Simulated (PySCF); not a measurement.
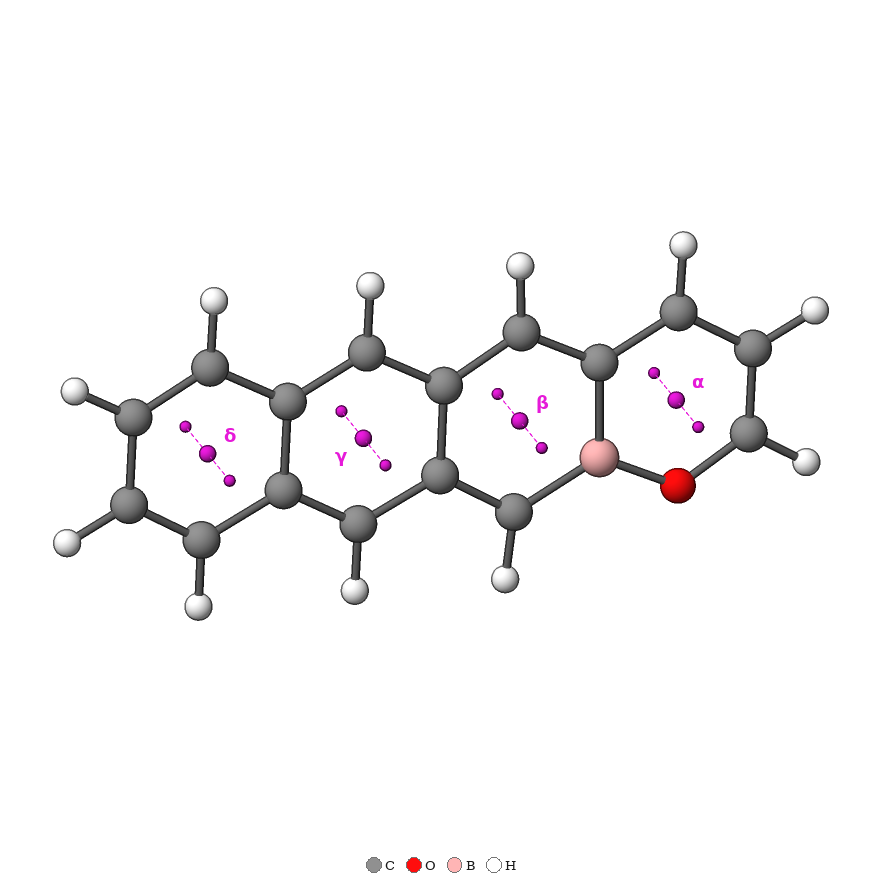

The small points mark where nucleus-independent chemical shifts (NICS) were computed: at the centre of each lettered ring and 1 Å above and below it. The geometry was computed by an optimisation with GFN2-xTB. No frequency run is at hand to confirm it as a minimum. Level of theory: GIAO KT3/pcSseg-1 NMR shielding, non-relativistic, gas phase (PySCF 2.14.0).

Give NICS(0), NICS(1) and the out-of-plane component NICS(1)zz for each ring (means of the two sides).

| ring | members | NICS(0) | NICS(1) | NICS(1)zz |
| --- | --- | --- | --- | --- |
| α | C4BO | −9.0 | −10.6 | −27.9 |
| β | C5B | −9.1 | −11.2 | −28.3 |
| γ | C6 | −7.6 | −10.4 | −24.6 |
| δ | C6 | −4.3 | −7.4 | −16.5 |

Values in ppm.

Question: What do the values say about the ring currents?

Answer: Ring α: diatropic, as in an aromatic ring. Ring β: diatropic, as in an aromatic ring. Ring γ: diatropic, as in an aromatic ring. Ring δ: diatropic, as in an aromatic ring. NICS is one index among several.

The geometry is semi-empirical. Around B such bond lengths and angles can be off by a tenth of an ångström or more and by several degrees, and values that hang on the shape move with them.

The KT3/pcSseg-1 NMR shielding run behind this (29 atoms in its input) needed 36 s of wall time on one thread of Arm Neoverse V1, with a peak memory of 0.61 GiB. The host was shared with other jobs, which can slow a run.
